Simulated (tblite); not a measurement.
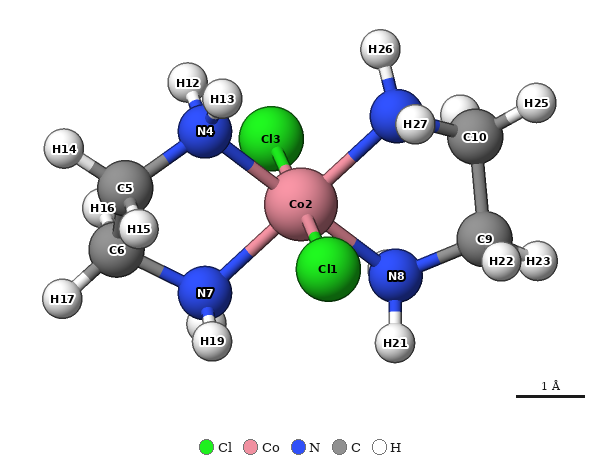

*The starting structure (ball-and-stick view, seen at an oblique angle; atoms are numbered from 1 in the order of the input). Sticks mark near contacts.*

Bond lengths as drawn: Cl–Co 2.20 to 2.23 Å, Co–N 1.95 to 1.96 Å, C–C 1.52 Å, C–H 1.09 to 1.10 Å, C–N 1.47 Å and H–N 1.01 to 1.04 Å.

# Run report: C$_{4}$H$_{16}$Cl$_{2}$CoN$_{4}$ (charge +1), geometry relaxation (part 1 of 2)

C$_{4}$H$_{16}$Cl$_{2}$CoN$_{4}$, charge +1, computed with GFN2-xTB geometry optimisation, gas phase (tblite 0.8.0).

**Output**
```
step      E/eV     max force
  0   -1112.32094    0.750
  1   -1112.33762    0.230
  2   -1112.33980    0.130
  3   -1112.34127    0.068
  4   -1112.34169    0.053
  5   -1112.34203    0.058
  6   -1112.34224    0.033
  7   -1112.34239    0.021
  8   -1112.34248    0.023
  9   -1112.34257    0.028
 10   -1112.34263    0.018
 11   -1112.34267    0.016
 12   -1112.34271    0.013
 13   -1112.34274    0.018
 14   -1112.34277    0.016
 15   -1112.34280    0.015
 16   -1112.34282    0.011
 17   -1112.34284    0.011
 18   -1112.34286    0.010
```

**Trajectory as extended XYZ (Å, eV, eV/Å), 19 frames, from step=0 to step=18**
```
27
Properties=species:S:1:pos:R:3:forces:R:3 step=0 energy=-1112.32094
Cl   -0.0505    1.3377   -1.7024   -0.0320   0.0460  -0.0560
Co   -0.0067    0.0112    0.0558    0.1550  -0.0800   0.2390
Cl    0.0657   -1.3336    1.8350   -0.0310   0.0530  -0.0740
N     1.6159    0.9096    0.7046   -0.0380  -0.4240   0.6180
C     2.7665    0.4731   -0.0936    0.0610   0.2440  -0.4800
C     2.5833   -1.0170   -0.3400    0.1400  -0.0310   0.4360
N     1.2334   -1.1788   -0.8923   -0.1990  -0.4230   0.3190
N    -1.6124   -0.9011   -0.5600   -0.0930  -0.1740   0.0130
C    -2.7896   -0.0586   -0.3049   -0.0220   0.3330   0.0590
C    -2.5722    0.5788    1.0613    0.0940   0.0030  -0.1510
N    -1.2423    1.2101    0.9927    0.0410   0.1480   0.2150
H     1.7621    0.5818    1.6771   -0.1080   0.1280  -0.3810
H     1.5742    1.9235    0.7315    0.0500   0.2100  -0.0580
H     3.7218    0.6894    0.3927   -0.0400  -0.0170   0.0440
H     2.7287    1.0167   -1.0520    0.0580  -0.1610   0.1910
H     2.6379   -1.5519    0.6248   -0.0350   0.1180  -0.3290
H     3.3522   -1.4061   -1.0111    0.0050  -0.0270  -0.0130
H     0.9911   -2.1794   -0.8781    0.0530   0.3230  -0.0250
H     1.2389   -0.8683   -1.8582    0.0200   0.0760  -0.3560
H    -1.7051   -1.7628   -0.0073    0.0300   0.1170  -0.0760
H    -1.6139   -1.1587   -1.5475    0.0310  -0.0480  -0.0130
H    -2.8345    0.7231   -1.0731    0.0230  -0.1030   0.0740
H    -3.7176   -0.6230   -0.3170   -0.1540  -0.1730  -0.0810
H    -2.5526   -0.1999    1.8279    0.0220   0.0560   0.0150
H    -3.3500    1.3084    1.3002   -0.0250  -0.0320  -0.0050
H    -0.9748    1.4928    1.9423    0.0180  -0.0510  -0.2000
H    -1.3094    2.0625    0.4226   -0.0250  -0.1110   0.0770
27
Properties=species:S:1:pos:R:3:forces:R:3 step=1 energy=-1112.33762
Cl   -0.0509    1.3383   -1.7032   -0.0200   0.0280  -0.0310
Co   -0.0045    0.0100    0.0593    0.0900  -0.0840   0.1940
Cl    0.0653   -1.3329    1.8339   -0.0320   0.0370  -0.0500
N     1.6153    0.9035    0.7135   -0.0170   0.1490  -0.1040
C     2.7674    0.4766   -0.1005   -0.0130  -0.0290   0.0620
C     2.5853   -1.0175   -0.3338    0.0520   0.0670  -0.0230
N     1.2306   -1.1848   -0.8878    0.0370   0.1700  -0.0590
N    -1.6137   -0.9036   -0.5599   -0.0770   0.0420  -0.0480
C    -2.7899   -0.0538   -0.3040   -0.0820   0.0020   0.0380
C    -2.5709    0.5788    1.0591    0.0530   0.0580   0.0020
N    -1.2417    1.2122    0.9958   -0.0020   0.0050  -0.0070
H     1.7606    0.5837    1.6717    0.0140  -0.0490   0.1200
H     1.5750    1.9265    0.7307    0.0310  -0.1150  -0.0250
H     3.7213    0.6891    0.3933   -0.0600  -0.0010  -0.0010
H     2.7296    1.0144   -1.0492    0.0140  -0.0140  -0.0500
H     2.6374   -1.5502    0.6201    0.0030   0.0130  -0.0560
H     3.3522   -1.4065   -1.0113   -0.0390  -0.0150   0.0410
H     0.9918   -2.1748   -0.8784   -0.0300  -0.0740  -0.0060
H     1.2392   -0.8672   -1.8633    0.0050  -0.0540   0.0530
H    -1.7046   -1.7611   -0.0084   -0.0040  -0.0060   0.0010
H    -1.6134   -1.1594   -1.5477    0.0220  -0.0490  -0.0100
H    -2.8342    0.7216   -1.0721    0.0200  -0.0070  -0.0100
H    -3.7198   -0.6255   -0.3181   -0.0320  -0.0620  -0.0650
H    -2.5523   -0.1991    1.8281    0.0220   0.0650  -0.0170
H    -3.3504    1.3080    1.3001    0.0000  -0.0460  -0.0130
H    -0.9746    1.4920    1.9394    0.0620   0.0160   0.0180
H    -1.3097    2.0609    0.4237   -0.0170  -0.0480   0.0460
27
Properties=species:S:1:pos:R:3:forces:R:3 step=2 energy=-1112.33980
Cl   -0.0512    1.3387   -1.7037   -0.0180   0.0180  -0.0150
Co   -0.0032    0.0089    0.0620    0.0540  -0.0360   0.1130
Cl    0.0649   -1.3323    1.8332   -0.0270   0.0260  -0.0340
N     1.6151    0.9050    0.7128    0.0080  -0.0040  -0.0080
C     2.7673    0.4765   -0.1002   -0.0170   0.0040   0.0330
C     2.5861   -1.0166   -0.3336    0.0100   0.0570  -0.0390
N     1.2309   -1.1831   -0.8882    0.0230   0.0430   0.0040
N    -1.6148   -0.9033   -0.5605   -0.0540   0.0190  -0.0090
C    -2.7910   -0.0535   -0.3035   -0.0610  -0.0120   0.0110
C    -2.5701    0.5796    1.0590    0.0240   0.0330   0.0090
N    -1.2417    1.2125    0.9959    0.0210  -0.0200   0.0170
H     1.7607    0.5832    1.6729    0.0010  -0.0150   0.0410
H     1.5754    1.9252    0.7303    0.0260  -0.0140  -0.0250
H     3.7204    0.6891    0.3934   -0.0400   0.0060   0.0100
H     2.7298    1.0141   -1.0497    0.0150  -0.0190  -0.0370
H     2.6374   -1.5499    0.6190    0.0040   0.0020  -0.0300
H     3.3517   -1.4067   -1.0108   -0.0200  -0.0160   0.0260
H     0.9915   -2.1754   -0.8785   -0.0080   0.0140  -0.0050
H     1.2393   -0.8678   -1.8630    0.0060  -0.0300   0.0080
H    -1.7047   -1.7611   -0.0085   -0.0080   0.0070  -0.0090
H    -1.6131   -1.1601   -1.5478    0.0160  -0.0420  -0.0150
H    -2.8339    0.7214   -1.0721    0.0120  -0.0040  -0.0090
H    -3.7204   -0.6265   -0.3191   -0.0270  -0.0470  -0.0550
H    -2.5520   -0.1982    1.8279    0.0240   0.0580  -0.0110
H    -3.3504    1.3073    1.3000   -0.0050  -0.0310  -0.0090
H    -0.9738    1.4922    1.9395    0.0560   0.0170   0.0170
H    -1.3100    2.0601    0.4243   -0.0130  -0.0160   0.0210
27
Properties=species:S:1:pos:R:3:forces:R:3 step=3 energy=-1112.34127
Cl   -0.0519    1.3394   -1.7043   -0.0130   0.0030   0.0110
Co   -0.0010    0.0074    0.0664   -0.0020   0.0190  -0.0030
Cl    0.0639   -1.3314    1.8319   -0.0210   0.0070  -0.0080
N     1.6151    0.9051    0.7129    0.0120  -0.0480   0.0460
C     2.7669    0.4768   -0.0996   -0.0100   0.0250  -0.0120
C     2.5868   -1.0148   -0.3342   -0.0210   0.0070  -0.0170
N     1.2314   -1.1816   -0.8880    0.0070  -0.0190   0.0180
N    -1.6168   -0.9028   -0.5609   -0.0130  -0.0060   0.0030
C    -2.7930   -0.0533   -0.3029   -0.0180  -0.0150  -0.0160
C    -2.5690    0.5808    1.0590   -0.0110  -0.0060  -0.0010
N    -1.2411    1.2122    0.9967    0.0360  -0.0170   0.0220
H     1.7606    0.5827    1.6740    0.0020   0.0040   0.0040
H     1.5763    1.9245    0.7294    0.0180   0.0160  -0.0200
H     3.7190    0.6892    0.3937   -0.0110   0.0150   0.0220
H     2.7303    1.0133   -1.0507    0.0100  -0.0180  -0.0140
H     2.6375   -1.5496    0.6175    0.0060   0.0030  -0.0150
H     3.3510   -1.4073   -1.0099    0.0070  -0.0120   0.0000
H     0.9912   -2.1750   -0.8788    0.0070   0.0530   0.0010
H     1.2395   -0.8688   -1.8630    0.0020  -0.0100  -0.0060
H    -1.7049   -1.7607   -0.0088   -0.0170   0.0080  -0.0090
H    -1.6125   -1.1615   -1.5483    0.0060  -0.0240   0.0040
H    -2.8334    0.7212   -1.0723   -0.0020  -0.0030  -0.0030
H    -3.7215   -0.6283   -0.3210   -0.0240  -0.0260  -0.0380
H    -2.5512   -0.1962    1.8276    0.0210   0.0340   0.0090
H    -3.3506    1.3062    1.2996   -0.0120  -0.0020  -0.0020
H    -0.9719    1.4926    1.9397    0.0440   0.0140   0.0180
H    -1.3105    2.0593    0.4252   -0.0010  -0.0020   0.0060
27
Properties=species:S:1:pos:R:3:forces:R:3 step=4 energy=-1112.34169
Cl   -0.0523    1.3397   -1.7043   -0.0110  -0.0010   0.0180
Co   -0.0003    0.0071    0.0679   -0.0210   0.0300  -0.0390
Cl    0.0632   -1.3309    1.8313   -0.0180   0.0000   0.0020
N     1.6153    0.9047    0.7135    0.0070  -0.0280   0.0330
C     2.7666    0.4773   -0.0997   -0.0020   0.0100  -0.0090
C     2.5868   -1.0141   -0.3345   -0.0120  -0.0070  -0.0100
N     1.2317   -1.1812   -0.8877   -0.0030  -0.0110   0.0100
N    -1.6177   -0.9027   -0.5611    0.0040  -0.0080   0.0050
C    -2.7941   -0.0534   -0.3029   -0.0030  -0.0160  -0.0190
C    -2.5688    0.5811    1.0590   -0.0120  -0.0100  -0.0060
N    -1.2403    1.2119    0.9972    0.0220  -0.0080   0.0150
H     1.7607    0.5825    1.6747    0.0070   0.0040   0.0080
H     1.5770    1.9243    0.7288    0.0130   0.0090  -0.0130
H     3.7183    0.6895    0.3942   -0.0040   0.0170   0.0210
H     2.7307    1.0127   -1.0512    0.0050  -0.0090  -0.0110
H     2.6376   -1.5494    0.6166    0.0060   0.0030  -0.0040
H     3.3509   -1.4076   -1.0096    0.0100  -0.0070  -0.0070
H     0.9912   -2.1741   -0.8788    0.0050   0.0360   0.0060
H     1.2396   -0.8693   -1.8630    0.0010  -0.0040  -0.0070
H    -1.7052   -1.7605   -0.0090   -0.0200   0.0020  -0.0030
H    -1.6122   -1.1624   -1.5483    0.0020  -0.0170   0.0070
H    -2.8333    0.7210   -1.0724   -0.0080  -0.0020  -0.0030
H    -3.7223   -0.6294   -0.3223   -0.0160  -0.0130  -0.0300
H    -2.5506   -0.1950    1.8276    0.0170   0.0160   0.0190
H    -3.3508    1.3058    1.2995   -0.0110   0.0070  -0.0010
H    -0.9706    1.4930    1.9401    0.0360   0.0090   0.0130
H    -1.3106    2.0589    0.4257    0.0060  -0.0020   0.0050
27
Properties=species:S:1:pos:R:3:forces:R:3 step=5 energy=-1112.34203
Cl   -0.0529    1.3399   -1.7040   -0.0090  -0.0010   0.0190
Co   -0.0001    0.0074    0.0684   -0.0270   0.0240  -0.0460
Cl    0.0623   -1.3305    1.8309   -0.0150  -0.0030   0.0060
N     1.6155    0.9041    0.7145    0.0010  -0.0010   0.0070
C     2.7663    0.4777   -0.0998    0.0070  -0.0070  -0.0030
C     2.5866   -1.0137   -0.3350    0.0050  -0.0130   0.0000
N     1.2319   -1.1808   -0.8875   -0.0100   0.0100  -0.0040
N    -1.6184   -0.9028   -0.5613    0.0130  -0.0080   0.0010
C    -2.7950   -0.0539   -0.3033    0.0080  -0.0100  -0.0120
C    -2.5688    0.5812    1.0588   -0.0060  -0.0080  -0.0050
N    -1.2393    1.2115    0.9979   -0.0030   0.0030   0.0060
H     1.7609    0.5824    1.6755    0.0120   0.0030   0.0110
H     1.5777    1.9241    0.7280    0.0070  -0.0030  -0.0050
H     3.7176    0.6901    0.3949   -0.0010   0.0160   0.0140
H     2.7311    1.0121   -1.0519   -0.0010  -0.0010  -0.0030
H     2.6378   -1.5492    0.6158    0.0050   0.0020   0.0030
H     3.3509   -1.4081   -1.0094    0.0090  -0.0020  -0.0110
H     0.9912   -2.1729   -0.8787   -0.0010   0.0070   0.0100
H     1.2397   -0.8699   -1.8631   -0.0010   0.0020  -0.0070
H    -1.7060   -1.7603   -0.0093   -0.0200  -0.0050   0.0040
H    -1.6119   -1.1635   -1.5482   -0.0010  -0.0110   0.0070
H    -2.8334    0.7208   -1.0726   -0.0120  -0.0030  -0.0030
H    -3.7233   -0.6306   -0.3240   -0.0040   0.0000  -0.0210
H    -2.5497   -0.1937    1.8281    0.0100   0.0020   0.0230
H    -3.3513    1.3056    1.2993   -0.0040   0.0100  -0.0030
H    -0.9687    1.4935    1.9407    0.0240   0.0000   0.0020
H    -1.3106    2.0584    0.4263    0.0130  -0.0020   0.0070
27
Properties=species:S:1:pos:R:3:forces:R:3 step=6 energy=-1112.34224
Cl   -0.0535    1.3401   -1.7034   -0.0090   0.0030   0.0140
Co   -0.0005    0.0081    0.0679   -0.0190   0.0080  -0.0260
Cl    0.0614   -1.3303    1.8307   -0.0140  -0.0020   0.0040
N     1.6157    0.9037    0.7152   -0.0020   0.0120  -0.0100
C     2.7663    0.4779   -0.0999    0.0110  -0.0140   0.0030
C     2.5866   -1.0136   -0.3354    0.0140  -0.0090   0.0040
N     1.2319   -1.1802   -0.8874   -0.0090   0.0170  -0.0100
N    -1.6186   -0.9029   -0.5613    0.0110  -0.0070  -0.0010
C    -2.7954   -0.0544   -0.3038    0.0110  -0.0030  -0.0020
C    -2.5690    0.5811    1.0586    0.0000  -0.0040   0.0010
N    -1.2387    1.2113    0.9985   -0.0180   0.0070  -0.0010
H     1.7613    0.5824    1.6763    0.0120   0.0040   0.0080
H     1.5784    1.9239    0.7274    0.0050  -0.0080   0.0020
H     3.7171    0.6908    0.3957   -0.0010   0.0130   0.0080
H     2.7313    1.0117   -1.0525   -0.0030   0.0020   0.0040
H     2.6381   -1.5490    0.6154    0.0030   0.0000   0.0070
H     3.3511   -1.4084   -1.0096    0.0040   0.0020  -0.0110
H     0.9912   -2.1720   -0.8785   -0.0060  -0.0070   0.0120
H     1.2398   -0.8702   -1.8632   -0.0010   0.0050  -0.0090
H    -1.7068   -1.7603   -0.0093   -0.0160  -0.0070   0.0080
H    -1.6117   -1.1645   -1.5480   -0.0020  -0.0100   0.0030
H    -2.8336    0.7207   -1.0728   -0.0120  -0.0030  -0.0030
H    -3.7239   -0.6313   -0.3255    0.0060   0.0070  -0.0150
H    -2.5490   -0.1928    1.8288    0.0040  -0.0040   0.0190
H    -3.3516    1.3057    1.2992    0.0030   0.0060  -0.0060
H    -0.9670    1.4939    1.9411    0.0130  -0.0080  -0.0080
H    -1.3104    2.0581    0.4268    0.0140   0.0010   0.0060
27
Properties=species:S:1:pos:R:3:forces:R:3 step=7 energy=-1112.34239
Cl   -0.0541    1.3402   -1.7027   -0.0090   0.0080   0.0070
Co   -0.0012    0.0087    0.0670   -0.0070  -0.0080   0.0010
Cl    0.0605   -1.3302    1.8307   -0.0130   0.0000   0.0000
N     1.6158    0.9035    0.7155   -0.0010   0.0100  -0.0160
C     2.7665    0.4778   -0.0999    0.0090  -0.0110   0.0060
C     2.5868   -1.0138   -0.3356    0.0120  -0.0030   0.0040
N     1.2317   -1.1797   -0.8875   -0.0020   0.0130  -0.0110
N    -1.6185   -0.9032   -0.5614    0.0030  -0.0060  -0.0020
C    -2.7955   -0.0548   -0.3042    0.0090   0.0040   0.0060
C    -2.5691    0.5810    1.0586    0.0020  -0.0010   0.0060
N    -1.2387    1.2112    0.9988   -0.0190   0.0050  -0.0070
H     1.7618    0.5825    1.6770    0.0090   0.0060  -0.0020
H     1.5789    1.9237    0.7270    0.0030  -0.0070   0.0050
H     3.7168    0.6915    0.3964    0.0000   0.0090   0.0020
H     2.7314    1.0114   -1.0527   -0.0030   0.0010   0.0100
H     2.6383   -1.5489    0.6153    0.0020  -0.0020   0.0060
H     3.3514   -1.4086   -1.0099    0.0000   0.0030  -0.0090
H     0.9911   -2.1714   -0.8780   -0.0080  -0.0090   0.0110
H     1.2398   -0.8703   -1.8635    0.0000   0.0050  -0.0090
H    -1.7077   -1.7605   -0.0092   -0.0110  -0.0060   0.0090
H    -1.6116   -1.1653   -1.5478   -0.0020  -0.0090  -0.0010
H    -2.8340    0.7205   -1.0729   -0.0080  -0.0040  -0.0020
H    -3.7243   -0.6317   -0.3268    0.0120   0.0090  -0.0090
H    -2.5484   -0.1922    1.8297   -0.0010  -0.0040   0.0110
H    -3.3517    1.3058    1.2989    0.0070   0.0010  -0.0080
H    -0.9656    1.4939    1.9413    0.0050  -0.0130  -0.0130
H    -1.3099    2.0580    0.4272    0.0120   0.0060   0.0040
27
Properties=species:S:1:pos:R:3:forces:R:3 step=8 energy=-1112.34248
Cl   -0.0546    1.3405   -1.7021   -0.0090   0.0110   0.0020
Co   -0.0018    0.0090    0.0663    0.0040  -0.0150   0.0170
Cl    0.0596   -1.3302    1.8307   -0.0120   0.0020  -0.0030
N     1.6159    0.9035    0.7155    0.0000   0.0040  -0.0120
C     2.7667    0.4776   -0.0998    0.0040  -0.0030   0.0060
C     2.5871   -1.0139   -0.3357    0.0060   0.0010   0.0010
N     1.2316   -1.1792   -0.8878    0.0060   0.0030  -0.0080
N    -1.6183   -0.9035   -0.5614   -0.0040  -0.0060   0.0000
C    -2.7954   -0.0550   -0.3043    0.0050   0.0060   0.0080
C    -2.5692    0.5808    1.0587    0.0020   0.0010   0.0070
N    -1.2389    1.2113    0.9990   -0.0100   0.0010  -0.0090
H     1.7622    0.5827    1.6772    0.0060   0.0070  -0.0100
H     1.5793    1.9236    0.7269    0.0030  -0.0020   0.0050
H     3.7166    0.6922    0.3969    0.0020   0.0050   0.0000
H     2.7314    1.0113   -1.0527   -0.0020   0.0000   0.0110
H     2.6385   -1.5489    0.6153    0.0010  -0.0040   0.0030
H     3.3515   -1.4087   -1.0103   -0.0030   0.0030  -0.0060
H     0.9909   -2.1711   -0.8776   -0.0080  -0.0020   0.0090
H     1.2398   -0.8703   -1.8639    0.0010   0.0040  -0.0080
H    -1.7085   -1.7606   -0.0089   -0.0060  -0.0030   0.0070
H    -1.6116   -1.1660   -1.5477   -0.0020  -0.0090  -0.0030
H    -2.8345    0.7203   -1.0731   -0.0040  -0.0030  -0.0010
H    -3.7242   -0.6317   -0.3278    0.0130   0.0070  -0.0050
H    -2.5481   -0.1920    1.8305   -0.0040  -0.0020   0.0040
H    -3.3517    1.3060    1.2986    0.0060  -0.0010  -0.0070
H    -0.9646    1.4937    1.9411    0.0000  -0.0150  -0.0120
H    -1.3094    2.0581    0.4275    0.0070   0.0100   0.0010
27
Properties=species:S:1:pos:R:3:forces:R:3 step=9 energy=-1112.34257
Cl   -0.0552    1.3409   -1.7016   -0.0080   0.0120   0.0000
Co   -0.0022    0.0090    0.0661    0.0100  -0.0150   0.0210
Cl    0.0587   -1.3301    1.8306   -0.0110   0.0020  -0.0040
N     1.6159    0.9034    0.7154    0.0010  -0.0030  -0.0040
C     2.7671    0.4773   -0.0996    0.0000   0.0040   0.0040
C     2.5874   -1.0141   -0.3357   -0.0020   0.0030  -0.0010
N     1.2316   -1.1788   -0.8881    0.0100  -0.0060  -0.0020
N    -1.6183   -0.9039   -0.5614   -0.0080  -0.0050   0.0010
C    -2.7951   -0.0551   -0.3043    0.0010   0.0040   0.0050
C    -2.5693    0.5807    1.0589    0.0020   0.0010   0.0030
N    -1.2393    1.2113    0.9989    0.0040  -0.0030  -0.0100
H     1.7628    0.5831    1.6772    0.0020   0.0070  -0.0130
H     1.5797    1.9234    0.7269    0.0020   0.0030   0.0030
H     3.7165    0.6928    0.3974    0.0040   0.0020  -0.0010
H     2.7313    1.0112   -1.0524    0.0010   0.0000   0.0090
H     2.6387   -1.5490    0.6155    0.0000  -0.0040  -0.0020
H     3.3516   -1.4087   -1.0107   -0.0040   0.0030  -0.0020
H     0.9906   -2.1708   -0.8770   -0.0060   0.0060   0.0050
H     1.2398   -0.8702   -1.8645    0.0020   0.0010  -0.0030
H    -1.7093   -1.7608   -0.0086   -0.0030  -0.0010   0.0050
H    -1.6117   -1.1668   -1.5477   -0.0030  -0.0080  -0.0010
H    -2.8349    0.7201   -1.0732    0.0020  -0.0010   0.0010
H    -3.7240   -0.6316   -0.3288    0.0090   0.0040   0.0000
H    -2.5479   -0.1918    1.8312   -0.0060   0.0010  -0.0020
H    -3.3516    1.3061    1.2982    0.0020  -0.0020  -0.0050
H    -0.9638    1.4932    1.9407   -0.0020  -0.0150  -0.0070
H    -1.3088    2.0584    0.4277    0.0020   0.0110  -0.0010
```

The GFN2-xTB geometry optimisation behind this (27 atoms in its input) took 0.4 s of wall time on 2 threads of Intel Xeon Platinum 8259CL, with a peak memory of 0.18 GiB. The host was shared with other jobs, which can slow a run.
